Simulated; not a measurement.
# Geometry relaxation, with input and output: CaSn3N2 (part 1 of 2)

System: CaSn3N2 (P6/mmm, 6 atoms in the cell).
Method: DFT PBE, scalar-relativistic, plane waves, PAW, no spin polarisation.

The structure was made by a generator, so it may or may not be a known phase. Figures and captions count atoms from 1; the log counts them from 0 in places.

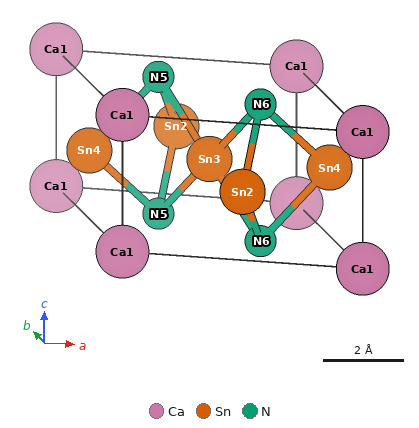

Figure 1. The structure as given in the input (ball-and-stick view of the cell of the calculation, seen slightly off an axis; atoms are numbered from 1 in the order of the input).

### Input
```yaml
crystal:
  lattice:
    - [6.24755823, 0.0, 0.0]
    - [-3.12377911, 5.41054414, 0.0]
    - [0.0, 0.0, 3.57898612]
  atoms:
    - { symbol: Ca, position: [0.0, 0.0, 0.0] }
    - { symbol: Sn, position: [0.5, 0.0, 0.5] }
    - { symbol: Sn, position: [0.5, 0.5, 0.5] }
    - { symbol: Sn, position: [0.0, 0.5, 0.5] }
    - { symbol: "N", position: [0.33333333, 0.66666667, 0.0] }
    - { symbol: "N", position: [0.66666667, 0.33333333, 0.0] }
basis:
  ecutwfc: 420
kpoints:
  mp_grid: { grid: [6, 6, 10] }
hamiltonian:
  xc: pbe
scf:
  occupations: { method: gaussian, width: 0.1 }
output:
  forces: true
  stress: true
  eigenvalues: true
relax:
  adjacent_minimum: "off"
  f_tol: 0.01
  max_steps: 80
  cell: { stress_tol: 0.05 }
```

Run on 1 thread of Arm Neoverse V2, 24 GiB of memory available, shared host.

Command:
```bash
dft run input.yaml --threads 1 --pin off --max-ram 2560MiB --backend cpu --events-out ev --progress --plain --runs-dir out
```

### What the program printed
```
Engine: dft, aarch64-unknown-linux-gnu
Pseudopotentials: kind: paw
Pseudopotential: Ca, paw, valence charge 10, recommended cutoff 420 eV (normal), Ca.paw
Pseudopotential: Sn, paw, valence charge 14, recommended cutoff 420 eV (normal), Sn.paw
Pseudopotential: N, paw, valence charge 5, recommended cutoff 420 eV (normal), N.paw
Functional definition: PBE
  parameter kappa = 0.804
  parameter beta = 0.06672455060314922
  exchange = pbe_x(kappa = kappa, mu = beta*pi^2/3)
  correlation = pbe_c(beta = beta)
Crystal: 6 atoms, lattice volume = 120.979 Å³
Basis set: ecut = 420 eV, 2339 PW (Γ), exchange–correlation on 90×90×48 points (8 copies of the dense FFT grid, shifted against one another)
Bands: 38, of which v1, the nominal top of the filled ones, is band 31 counted from 1 (30 counted from 0)
Symmetry: 24 space group operations
Space group: P6/mmm (ITA 191), of the structure as read, at distance tolerance 4.9e-5 Å
k-points: 42 of 360
Non-local potential: Ca, projectors of the file, l = 0: 3, l = 1: 2, l = 2: 2
Non-local potential: Sn, projectors of the file, l = 0: 2, l = 1: 2, l = 2: 2, l = 3: 2
Non-local potential: N, projectors of the file, l = 0: 2, l = 1: 2, l = 2: 1
PAW form: soft (Blöchl's): semilocal exchange-correlation on the pseudo side does not see the compensation charge
PAW one-centre angular grid: Ca, 110 points (default); XC on 64 Gauss nodes
PAW one-centre angular grid: Sn, 590 points (default); XC on 64 Gauss nodes
PAW one-centre angular grid: N, 110 points (default); XC on 64 Gauss nodes
Initial density: superposition of atomic densities (neutral atoms: chi_scale 0, normalization atom), corrected by the library's trained network
Initial wavefunctions: pseudopotential atomic-orbital guess
Functional: x = pbe(κ = 0.804, μ = 0.2195149727645171), c = pbe(β = 0.06672455060314922)
SCF iter   1: F=—  HF=-20654.547163 eV  |F-HF|=—  |Δ(HF+E_count)|=         —  Δρ=5.68e-3  dr2=5.39e-2  ethr=1.77e-3  ⟨swp⟩=9.1  Hψ=7919  notcnv=0  defer=2
preconditioner: auto → Kerker (q_TF=auto, 2.441 Å⁻¹)  [metal: Δε(μ)=0.046 eV  Ē_g=17.398 eV  σ=0.100 eV  W_gap=0.25  n_scr=32 (ndim 8)  ℏωp=26.2 eV  f_vac=0.000  D(μ)=4.62/eV (n_scr^D=32)]
SCF iter   2: F=—  HF=-20654.540926 eV  |F-HF|=—  |Δ(HF+E_count)|=   6.24e-3  Δρ=2.83e-3  dr2=1.67e-2  ethr=8.69e-5  ⟨swp⟩=1.2  Hψ=1945  notcnv=0  defer=4
SCF iter   3: F=—  HF=-20654.538324 eV  |F-HF|=—  |Δ(HF+E_count)|=   2.60e-3  Δρ=7.12e-4  dr2=1.03e-3  ethr=2.69e-5  ⟨swp⟩=2.0  Hψ=1790  notcnv=0  defer=5
SCF iter   4: F=—  HF=-20654.538139 eV  |F-HF|=—  |Δ(HF+E_count)|=   1.85e-4  Δρ=3.05e-4  dr2=2.13e-4  ethr=1.67e-6  ⟨swp⟩=2.0  Hψ=2714  notcnv=0  defer=5
SCF iter   5: F=—  HF=-20654.538102 eV  |F-HF|=—  |Δ(HF+E_count)|=   3.70e-5  Δρ=8.96e-5  dr2=1.18e-5  ethr=3.44e-7  ⟨swp⟩=2.9  Hψ=2746  notcnv=0  defer=5
SCF iter   6: F=—  HF=-20654.538021 eV  |F-HF|=—  |Δ(HF+E_count)|=   8.10e-5  Δρ=3.33e-5  dr2=2.06e-6  ethr=1.90e-8  ⟨swp⟩=2.0  Hψ=1937  notcnv=0  defer=5
SCF iter   7: F=-20654.538021 eV  HF=-20654.538021 eV  |F-HF|=2.02e-8  |Δ(HF+E_count)|=   2.87e-8  Δρ=6.13e-6  dr2=5.20e-8  ethr=1.61e-10  ⟨swp⟩=9.1  Hψ=7926  notcnv=0
SCF 1 converged in 7 iterations: F = -20654.538021 eV  dr2 = 5.20e-8
  greatest PAW one-centre occupation: 0.995 electrons in one spin orbital (limit 2), on the Ca atom at site 0 (counted from 0), in its partial waves of l = 0
relax step   1: F+E_penalty+E_count = -20654.53802063 eV  Δ(F+E_penalty+E_count) = +0.000e0 eV  max|allowed force component| = 1.272e-17 eV/Å  Δτ_max = 0.0000 Å  P = -1.328 GPa  Ω = 120.979 Å³  (7 SCF iters, dr2 threshold 1.00e-7 eV, accepted)
Crystal: 6 atoms, lattice volume = 117.910 Å³
Basis set: ecut = 420 eV, 2267 PW (Γ), exchange–correlation on 90×90×48 points (8 copies of the dense FFT grid, shifted against one another)
Initial density: handed on by an earlier stage of this run
Initial wavefunctions: those handed on with the density
iter 1 solved again at ethr=8.08e-5 eV; its pass at ethr=3.10e-3 eV (dr2=5.01e-2 eV) is discarded
SCF iter   1: F=—  HF=-20654.587935 eV  |F-HF|=—  |Δ(HF+E_count)|=         —  Δρ=3.33e-3  dr2=5.02e-2  ethr=8.08e-5  ⟨swp⟩=1.4  Hψ=8378  notcnv=0
preconditioner: auto → Kerker (q_TF=auto, 2.451 Å⁻¹)  [metal: Δε(μ)=0.008 eV  Ē_g=17.399 eV  σ=0.100 eV  W_gap=0.04  n_scr=32 (ndim 8)  ℏωp=26.5 eV  f_vac=0.000  D(μ)=4.89/eV (n_scr^D=44)]
SCF iter   2: F=—  HF=-20654.581468 eV  |F-HF|=—  |Δ(HF+E_count)|=   6.47e-3  Δρ=2.14e-3  dr2=2.28e-2  ethr=8.08e-5  ⟨swp⟩=1.2  Hψ=1604  notcnv=0
SCF iter   3: F=—  HF=-20654.576199 eV  |F-HF|=—  |Δ(HF+E_count)|=   5.27e-3  Δρ=4.63e-4  dr2=6.59e-4  ethr=3.68e-5  ⟨swp⟩=2.0  Hψ=1848  notcnv=0
SCF iter   4: F=—  HF=-20654.576122 eV  |F-HF|=—  |Δ(HF+E_count)|=   7.69e-5  Δρ=1.28e-4  dr2=1.83e-5  ethr=1.06e-6  ⟨swp⟩=2.0  Hψ=2014  notcnv=0
SCF iter   5: F=—  HF=-20654.576117 eV  |F-HF|=—  |Δ(HF+E_count)|=   5.22e-6  Δρ=4.55e-5  dr2=2.99e-6  ethr=2.96e-8  ⟨swp⟩=2.5  Hψ=2862  notcnv=0
SCF iter   6: F=-20654.576117 eV  HF=-20654.576117 eV  |F-HF|=1.01e-7  |Δ(HF+E_count)|=   4.69e-7  Δρ=1.36e-5  dr2=3.08e-7  ethr=9.68e-10  ⟨swp⟩=8.8  Hψ=7568  notcnv=0
SCF 2 converged in 6 iterations: F = -20654.576117 eV  dr2 = 3.08e-7
relax step   2: F+E_penalty+E_count = -20654.57611716 eV  Δ(F+E_penalty+E_count) = -3.810e-2 eV  max|allowed force component| = 2.082e-17 eV/Å  Δτ_max = 0.0000 Å  P = +0.578 GPa  Ω = 117.910 Å³  energy of the carried Pulay correction = +3.107e-3 eV  (6 SCF iters, dr2 threshold 6.00e-7 eV, accepted)
Crystal: 6 atoms, lattice volume = 119.103 Å³
Basis set: ecut = 420 eV, 2315 PW (Γ), exchange–correlation on 90×90×48 points (8 copies of the dense FFT grid, shifted against one another)
iter 1 solved again at ethr=3.71e-6 eV; its pass at ethr=3.10e-3 eV (dr2=2.30e-3 eV) is discarded
SCF iter   1: F=—  HF=-20654.577103 eV  |F-HF|=—  |Δ(HF+E_count)|=         —  Δρ=7.15e-4  dr2=2.49e-3  ethr=3.71e-6  ⟨swp⟩=2.0  Hψ=8207  notcnv=0
preconditioner: auto → Kerker (q_TF=auto, 2.447 Å⁻¹)  [metal: Δε(μ)=0.048 eV  Ē_g=17.465 eV  σ=0.100 eV  W_gap=0.27  n_scr=32 (ndim 8)  ℏωp=26.4 eV  f_vac=0.000  D(μ)=4.65/eV (n_scr^D=32)]
SCF iter   2: F=—  HF=-20654.576735 eV  |F-HF|=—  |Δ(HF+E_count)|=   3.69e-4  Δρ=4.68e-4  dr2=1.18e-3  ethr=3.71e-6  ⟨swp⟩=1.3  Hψ=1608  notcnv=0
SCF iter   3: F=—  HF=-20654.576436 eV  |F-HF|=—  |Δ(HF+E_count)|=   2.98e-4  Δρ=1.01e-4  dr2=3.17e-5  ethr=1.90e-6  ⟨swp⟩=2.0  Hψ=1895  notcnv=0
SCF iter   4: F=—  HF=-20654.576423 eV  |F-HF|=—  |Δ(HF+E_count)|=   1.37e-5  Δρ=2.76e-5  dr2=8.27e-7  ethr=5.11e-8  ⟨swp⟩=2.0  Hψ=2003  notcnv=0
iter 5 did not close the SCF: its close was put off for the readings that it lacked (scf_convergence_deferred on its scf_iter line)
SCF iter   5: F=-20654.576423 eV  HF=-20654.576423 eV  |F-HF|=2.65e-8  |Δ(HF+E_count)|=   1.87e-7  Δρ=1.02e-5  dr2=1.31e-7  ethr=1.33e-9  ⟨swp⟩=3.0  Hψ=3004  notcnv=0
SCF iter   6: F=-20654.576423 eV  HF=-20654.576423 eV  |F-HF|=1.09e-9  |Δ(HF+E_count)|=   5.07e-8  Δρ=1.97e-6  dr2=6.13e-9  ethr=2.11e-10  ⟨swp⟩=3.7  Hψ=5896  notcnv=0
the search or the solves at the SCF's close seem to have found levels that the self-consistency loop had missed (the run counts 1). By its estimate they hold under 1e-12 electrons; where the run keeps them, the occupations were computed again with them
SCF 3 converged in 6 iterations: F = -20654.576423 eV  dr2 = 6.13e-9
relax step   3: F+E_penalty+E_count = -20654.57642292 eV  Δ(F+E_penalty+E_count) = -3.058e-4 eV  max|allowed force component| = 2.419e-17 eV/Å  Δτ_max = 0.0000 Å  P = -0.144 GPa  Ω = 119.103 Å³  energy of the carried Pulay correction = +1.807e-3 eV  (6 SCF iters, dr2 threshold 6.00e-7 eV, accepted)
Crystal: 6 atoms, lattice volume = 118.858 Å³
iter 1 solved again at ethr=5.05e-8 eV; its pass at ethr=3.10e-3 eV (dr2=3.13e-5 eV) is discarded
SCF iter   1: F=—  HF=-20654.576883 eV  |F-HF|=—  |Δ(HF+E_count)|=         —  Δρ=1.37e-4  dr2=3.82e-5  ethr=5.05e-8  ⟨swp⟩=3.1  Hψ=8346  notcnv=0
preconditioner: auto → Kerker (q_TF=auto, 2.448 Å⁻¹)  [metal: Δε(μ)=0.038 eV  Ē_g=17.447 eV  σ=0.100 eV  W_gap=0.21  n_scr=32 (ndim 8)  ℏωp=26.4 eV  f_vac=0.000  D(μ)=4.70/eV (n_scr^D=32)]
SCF iter   2: F=—  HF=-20654.576865 eV  |F-HF|=—  |Δ(HF+E_count)|=   1.77e-5  Δρ=8.02e-5  dr2=1.57e-5  ethr=5.05e-8  ⟨swp⟩=1.5  Hψ=1646  notcnv=0
SCF iter   3: F=—  HF=-20654.576862 eV  |F-HF|=—  |Δ(HF+E_count)|=   2.91e-6  Δρ=1.77e-5  dr2=9.12e-7  ethr=2.53e-8  ⟨swp⟩=2.0  Hψ=1909  notcnv=0
iter 4 did not close the SCF: its close was put off for the readings that it lacked (scf_convergence_deferred on its scf_iter line)
SCF iter   4: F=-20654.576862 eV  HF=-20654.576862 eV  |F-HF|=1.68e-8  |Δ(HF+E_count)|=   9.92e-8  Δρ=4.53e-6  dr2=4.00e-8  ethr=1.47e-9  ⟨swp⟩=2.3  Hψ=2303  notcnv=0
iter 5 did not close the SCF: its close was put off for the readings that it lacked (scf_convergence_deferred on its scf_iter line)
SCF iter   5: F=-20654.576862 eV  HF=-20654.576862 eV  |F-HF|=1.29e-9  |Δ(HF+E_count)|=   6.70e-9  Δρ=2.17e-6  dr2=7.70e-9  ethr=6.45e-11  ⟨swp⟩=2.1  Hψ=2622  notcnv=0
SCF iter   6: F=-20654.576862 eV  HF=-20654.576862 eV  |F-HF|=1.27e-10  |Δ(HF+E_count)|=  1.86e-10  Δρ=4.79e-7  dr2=4.47e-10  ethr=1.24e-11  ⟨swp⟩=2.6  Hψ=4980  notcnv=0
SCF 4 converged in 6 iterations: F = -20654.576862 eV  dr2 = 4.47e-10
relax step   4: F+E_penalty+E_count = -20654.57686183 eV  Δ(F+E_penalty+E_count) = -4.389e-4 eV  max|allowed force component| = 1.619e-17 eV/Å  Δτ_max = 0.0000 Å  P = -0.002 GPa  Ω = 118.858 Å³  energy of the carried Pulay correction = +2.083e-3 eV  (6 SCF iters, dr2 threshold 8.05e-8 eV, accepted)
Initial wavefunctions: pseudopotential atomic-orbital guess (no wavefunctions were taken with the density)
iter 1 solved again at ethr=4.01e-7 eV; its pass at ethr=3.10e-3 eV (dr2=2.49e-4 eV) is discarded
SCF iter   1: F=—  HF=-20654.575610 eV  |F-HF|=—  |Δ(HF+E_count)|=         —  Δρ=8.61e-5  dr2=8.76e-7  ethr=4.01e-7  ⟨swp⟩=3.1  Hψ=11480  notcnv=0
preconditioner: auto → Kerker (q_TF=auto, 2.448 Å⁻¹)  [metal: Δε(μ)=0.038 eV  Ē_g=17.450 eV  σ=0.100 eV  W_gap=0.21  n_scr=32 (ndim 8)  ℏωp=26.4 eV  f_vac=0.000  D(μ)=4.69/eV (n_scr^D=32)]
SCF iter   2: F=—  HF=-20654.575600 eV  |F-HF|=—  |Δ(HF+E_count)|=   9.12e-6  Δρ=4.55e-5  dr2=2.24e-7  ethr=1.41e-9  ⟨swp⟩=2.9  Hψ=3163  notcnv=0
SCF iter   3: F=—  HF=-20654.575602 eV  |F-HF|=—  |Δ(HF+E_count)|=   1.68e-6  Δρ=3.18e-6  dr2=1.79e-9  ethr=3.61e-10  ⟨swp⟩=2.0  Hψ=2104  notcnv=0
SCF iter   4: F=—  HF=-20654.575602 eV  |F-HF|=—  |Δ(HF+E_count)|=   8.92e-9  Δρ=5.07e-7  dr2=1.55e-10  ethr=2.88e-12  ⟨swp⟩=2.4  Hψ=2799  notcnv=0
iter 5 did not close the SCF: its close was put off for the readings that it lacked (scf_convergence_deferred on its scf_iter line)
SCF iter   5: F=-20654.575602 eV  HF=-20654.575602 eV  |F-HF|=0.00e0  |Δ(HF+E_count)|=  4.73e-11  Δρ=6.92e-8  dr2=8.27e-12  ethr=1.00e-12  ⟨swp⟩=1.0  Hψ=1595  notcnv=0
SCF iter   6: F=-20654.575602 eV  HF=-20654.575602 eV  |F-HF|=3.64e-12  |Δ(HF+E_count)|=  3.64e-12  Δρ=2.42e-8  dr2=1.43e-12  ethr=1.00e-12  ⟨swp⟩=4.0  Hψ=5445  notcnv=0
SCF 5 converged in 6 iterations: F = -20654.575602 eV  dr2 = 1.43e-12
relax step   5: F+E_penalty+E_count = -20654.57560216 eV  Δ(F+E_penalty+E_count) = +1.260e-3 eV  max|allowed force component| = 1.619e-17 eV/Å  Δτ_max = 0.0000 Å  P = -0.016 GPa  Ω = 118.858 Å³  stress off target by 6.20e-2 GPa  SCF on the basis re-selected at this cell (its energy is not comparable with the rows above)  (6 SCF iters)
basis re-selected at this cell: Δ(F+E_penalty+E_count) = +1.260e-3 eV, ΔP = -0.014 GPa vs the last step (what re-selecting the basis moved, of the pressure what is left beyond the Pulay correction that the steps carried, after the strain that the cell walked since its last selection, with what the two solves' SCF thresholds leave and, on support functions, any second-order correction that the steps lacked; it is no measure of the basis error at this ecutwfc). This SCF's stress stands 6.20e-2 GPa from its target on what of the cell is left free (relax.cell.stress_tol is 5.00e-2 GPa) and its largest allowed force component is 1.62e-17 eV/Å (relax.f_tol is 1.00e-2 eV/Å): not within both, so this SCF does not close the relaxation
Crystal: 6 atoms, lattice volume = 118.835 Å³
iter 1 solved again at ethr=2.81e-8 eV; its pass at ethr=3.10e-3 eV (dr2=1.74e-5 eV) is discarded
SCF iter   1: F=—  HF=-20654.575655 eV  |F-HF|=—  |Δ(HF+E_count)|=         —  Δρ=6.84e-5  dr2=1.72e-5  ethr=2.81e-8  ⟨swp⟩=2.8  Hψ=7938  notcnv=0
preconditioner: auto → Kerker (q_TF=auto, 2.448 Å⁻¹)  [metal: Δε(μ)=0.044 eV  Ē_g=17.450 eV  σ=0.100 eV  W_gap=0.25  n_scr=32 (ndim 8)  ℏωp=26.4 eV  f_vac=0.000  D(μ)=4.70/eV (n_scr^D=32)]
SCF iter   2: F=—  HF=-20654.575646 eV  |F-HF|=—  |Δ(HF+E_count)|=   8.49e-6  Δρ=4.23e-5  dr2=7.60e-6  ethr=2.77e-8  ⟨swp⟩=1.1  Hψ=1603  notcnv=0
SCF iter   3: F=—  HF=-20654.575642 eV  |F-HF|=—  |Δ(HF+E_count)|=   4.28e-6  Δρ=9.13e-6  dr2=2.89e-7  ethr=1.23e-8  ⟨swp⟩=2.0  Hψ=1780  notcnv=0
SCF iter   4: F=—  HF=-20654.575642 eV  |F-HF|=—  |Δ(HF+E_count)|=   5.97e-8  Δρ=2.87e-6  dr2=1.16e-8  ethr=4.67e-10  ⟨swp⟩=2.0  Hψ=1959  notcnv=0
iter 5 did not close the SCF: its close was put off for the readings that it lacked (scf_convergence_deferred on its scf_iter line)
SCF iter   5: F=-20654.575642 eV  HF=-20654.575642 eV  |F-HF|=6.58e-10  |Δ(HF+E_count)|=   1.51e-9  Δρ=1.09e-6  dr2=1.75e-9  ethr=1.87e-11  ⟨swp⟩=2.0  Hψ=2682  notcnv=0
SCF iter   6: F=-20654.575642 eV  HF=-20654.575642 eV  |F-HF|=5.82e-11  |Δ(HF+E_count)|=  1.96e-10  Δρ=3.67e-7  dr2=2.15e-10  ethr=2.83e-12  ⟨swp⟩=2.7  Hψ=5812  notcnv=0
SCF 6 converged in 6 iterations: F = -20654.575642 eV  dr2 = 2.15e-10
relax step   6: F+E_penalty+E_count = -20654.57564190 eV  Δ(F+E_penalty+E_count) = -3.974e-5 eV  max|allowed force component| = 1.947e-17 eV/Å  Δτ_max = 0.0000 Å  P = -0.000 GPa  Ω = 118.835 Å³  energy of the carried Pulay correction = +1.870e-5 eV  (6 SCF iters, dr2 threshold 9.60e-9 eV, accepted)
iter 1 solved again at ethr=4.16e-7 eV; its pass at ethr=3.10e-3 eV (dr2=2.58e-4 eV) is discarded
SCF iter   1: F=—  HF=-20654.575691 eV  |F-HF|=—  |Δ(HF+E_count)|=         —  Δρ=2.24e-6  dr2=9.00e-10  ethr=4.16e-7  ⟨swp⟩=3.0  Hψ=11485  notcnv=0
eigensolver tolerance schedule: the retry pair's looser diagonalisation over-reported the residual by 286679.81 of it (diagonalisation noise at an unbounded share of the residual, at the tolerance the schedule requests for it); recorded, not acted on — ethr = c·dr2/N_el stays at c = 1.0e-1
preconditioner: auto → Kerker (q_TF=auto, 2.448 Å⁻¹)  [metal: Δε(μ)=0.044 eV  Ē_g=17.451 eV  σ=0.100 eV  W_gap=0.24  n_scr=32 (ndim 8)  ℏωp=26.4 eV  f_vac=0.000  D(μ)=4.70/eV (n_scr^D=32)]
SCF iter   2: F=—  HF=-20654.575680 eV  |F-HF|=—  |Δ(HF+E_count)|=   1.02e-5  Δρ=1.30e-6  dr2=3.59e-10  ethr=1.45e-12  ⟨swp⟩=4.4  Hψ=4718  notcnv=0
SCF iter   3: F=—  HF=-20654.575680 eV  |F-HF|=—  |Δ(HF+E_count)|=   1.16e-9  Δρ=5.80e-7  dr2=1.01e-10  ethr=1.00e-12  ⟨swp⟩=2.1  Hψ=1891  notcnv=0
iter 4 did not close the SCF: its close was put off for the readings that it lacked (scf_convergence_deferred on its scf_iter line)
SCF iter   4: F=-20654.575680 eV  HF=-20654.575680 eV  |F-HF|=0.00e0  |Δ(HF+E_count)|=  2.87e-10  Δρ=6.68e-8  dr2=1.04e-11  ethr=1.00e-12  ⟨swp⟩=1.0  Hψ=1595  notcnv=0
iter 5 did not close the SCF: its close was put off for the readings that it lacked (scf_convergence_deferred on its scf_iter line)
SCF iter   5: F=-20654.575680 eV  HF=-20654.575680 eV  |F-HF|=3.64e-12  |Δ(HF+E_count)|=  3.64e-12  Δρ=2.89e-8  dr2=1.66e-12  ethr=1.00e-12  ⟨swp⟩=1.0  Hψ=1595  notcnv=0
iter 6 did not close the SCF: its close was put off for the readings that it lacked (scf_convergence_deferred on its scf_iter line)
SCF iter   6: F=-20654.575680 eV  HF=-20654.575680 eV  |F-HF|=1.09e-11  |Δ(HF+E_count)|=  7.28e-12  Δρ=7.58e-9  dr2=5.53e-14  ethr=1.00e-12  ⟨swp⟩=1.0  Hψ=1595  notcnv=0
iter 7 did not close the SCF: its close was put off for the readings that it lacked (scf_convergence_deferred on its scf_iter line)
SCF iter   7: F=-20654.575680 eV  HF=-20654.575680 eV  |F-HF|=0.00e0  |Δ(HF+E_count)|=  7.28e-12  Δρ=3.60e-9  dr2=1.14e-14  ethr=1.00e-12  ⟨swp⟩=1.0  Hψ=1595  notcnv=0
SCF iter   8: F=-20654.575680 eV  HF=-20654.575680 eV  |F-HF|=7.28e-12  |Δ(HF+E_count)|=    0.00e0  Δρ=1.35e-9  dr2=1.65e-15  ethr=1.00e-12  ⟨swp⟩=2.3  Hψ=3882  notcnv=0
SCF 7 converged in 8 iterations: F = -20654.575680 eV  dr2 = 1.65e-15
relax step   7: F+E_penalty+E_count = -20654.57568030 eV  Δ(F+E_penalty+E_count) = -3.840e-5 eV  max|allowed force component| = 1.783e-17 eV/Å  Δτ_max = 0.0000 Å  P = -0.000 GPa  Ω = 118.835 Å³  stress off target by 4.03e-3 GPa  SCF on the basis re-selected at this cell (its energy is not comparable with the rows above)  (8 SCF iters)
```

Run time: the PBE cell relaxation behind this (6 atoms in its input) took 67 s of wall time on one thread of Arm Neoverse V2. The machine was shared, and the program was a development build.
